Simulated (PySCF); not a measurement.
Run report: CeH$_{5}$S$_{3}$O (charge −1), single-point calculation

CeH$_{5}$S$_{3}$O (Ce(SH)3(H2O)-), charge −1, computed with RKS PBE0, Ce lcecp-0-SVP with ECP48, S def2-SVP, H def2-SVP, O def2-SVP; non-relativistic Hamiltonian with a scalar-relativistic core potential; density fitting (PySCF 2.14.0).

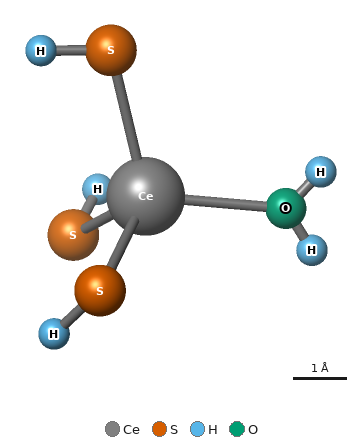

Figure 1. The structure as given in the input (ball-and-stick view, seen at a tilt). Sticks mark near contacts.

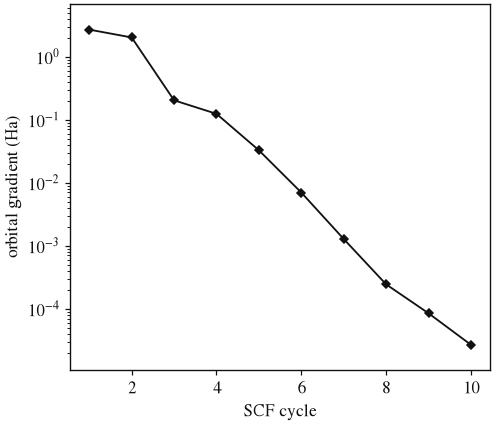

Figure 2. Convergence of the self-consistent field: orbital gradient against the SCF cycle. The residual falls at every step.

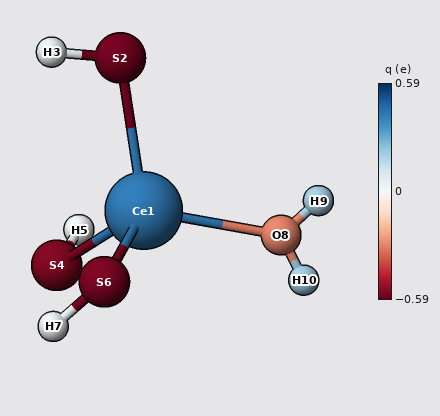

Figure 3. Mulliken charges, as the colour of each atom (ball-and-stick view, seen at a tilt; atoms are numbered from 1 in the order of the input). By element: Ce +0.41, S −0.57 to −0.54, H +0.03 to +0.20 and O −0.29 e.

These pictures come from the run below.

## Input
```python
mol = gto.M(atom='''
Ce     0.00000     0.00000     0.00000
S      1.70440     1.70440     1.70440
H      2.42570     0.83350     2.42570
S     -1.70440    -1.70440     1.70440
H     -2.42570    -0.83350     2.42570
S      1.70440    -1.70440    -1.70440
H      1.36420    -2.95640    -1.36420
O     -1.56320     1.56320    -1.56320
H     -1.58950     2.53250    -1.58950
H     -2.21820     1.27510    -2.21820''',
    basis={'Ce': 'lcecp-0-SVP', 'S': 'def2-SVP', 'H': 'def2-SVP', 'O': 'def2-SVP'},
    ecp={'Ce': 'lcecp-0-SVP'},
    charge=-1, spin=0)
mf = dft.RKS(mol, xc='PBE0')
mf.grids.atom_grid = (50, 194)  # f atoms: at least (60, 302), unpruned
mf = mf.density_fit()  # Ce AutoAux, S def2-universal-JKFIT, H def2-universal-JKFIT, O def2-universal-JKFIT
mf.conv_tol = 1e-08; mf.max_cycle = 55
mf.kernel(dm0)
```

The script is an equivalent of the set-up of the self-consistent field. The run itself was carried out by a driver, which started from the orbitals of the step before it where there was one and computed the further properties.

Run as:
```bash
OMP_NUM_THREADS=2 python <driver script>
```

## Output
```
init E= -1334.30959088327
  HOMO = 0.0253892435993781  LUMO = 0.0698760632327907  gap/eV = 1.21055
cycle= 1 E= -1297.04201830997  delta_E= 37.3  |g|= 2.69  |ddm|= 5.31
  HOMO = -0.13478602195026  LUMO = 0.0654618528318669  gap/eV = 5.44902
cycle= 2 E= -1297.46988360549  delta_E= -0.428  |g|= 2.02  |ddm|= 6.16
  HOMO = -0.0399862080941392  LUMO = 0.0817697944928639  gap/eV = 3.31315
cycle= 3 E= -1298.73871715649  delta_E= -1.27  |g|= 0.203  |ddm|= 3.32
  HOMO = -0.0662144441354861  LUMO = 0.0616173469897134  gap/eV = 3.47848
cycle= 4 E= -1298.74784168667  delta_E= -0.00912  |g|= 0.124  |ddm|= 0.396
  HOMO = -0.0658178925451366  LUMO = 0.0681078048077701  gap/eV = 3.64430
cycle= 5 E= -1298.75127208896  delta_E= -0.00343  |g|= 0.0327  |ddm|= 0.134
  HOMO = -0.0642144051036707  LUMO = 0.0679006428257303  gap/eV = 3.59503
cycle= 6 E= -1298.75147868341  delta_E= -0.000207  |g|= 0.00699  |ddm|= 0.0319
  HOMO = -0.0641456598403443  LUMO = 0.0679574423696252  gap/eV = 3.59471
cycle= 7 E= -1298.75149238968  delta_E= -1.37e-05  |g|= 0.00128  |ddm|= 0.00861
  HOMO = -0.064022178018102  LUMO = 0.0680246280098515  gap/eV = 3.59318
cycle= 8 E= -1298.75149302889  delta_E= -6.39e-07  |g|= 0.000244  |ddm|= 0.00265
  HOMO = -0.0640316016673343  LUMO = 0.0680180045056815  gap/eV = 3.59325
cycle= 9 E= -1298.75149305064  delta_E= -2.18e-08  |g|= 8.48e-05  |ddm|= 0.000525
  HOMO = -0.0640308502940151  LUMO = 0.0680190398783402  gap/eV = 3.59326
cycle= 10 E= -1298.75149305345  delta_E= -2.8e-09  |g|= 2.68e-05  |ddm|= 0.000205
  HOMO = -0.0640289492605059  LUMO = 0.0680196291603323  gap/eV = 3.59322
Extra cycle  E= -1298.75149305346  delta_E= -1.41e-11  |g|= 2.78e-05  |ddm|= 9.16e-05
converged SCF energy = -1298.75149305346
```

## Key numbers

```csv
quantity,value
outcome,converged
total energy,−1298.751493 hartree
HOMO,−1.74 eV
LUMO,1.85 eV
hardware,"2 threads of Intel Xeon (Granite Rapids), 16 GiB of memory available, shared host"
wall time,3.8 s (CPU time 7.5 s)
peak memory,0.72 GiB
```
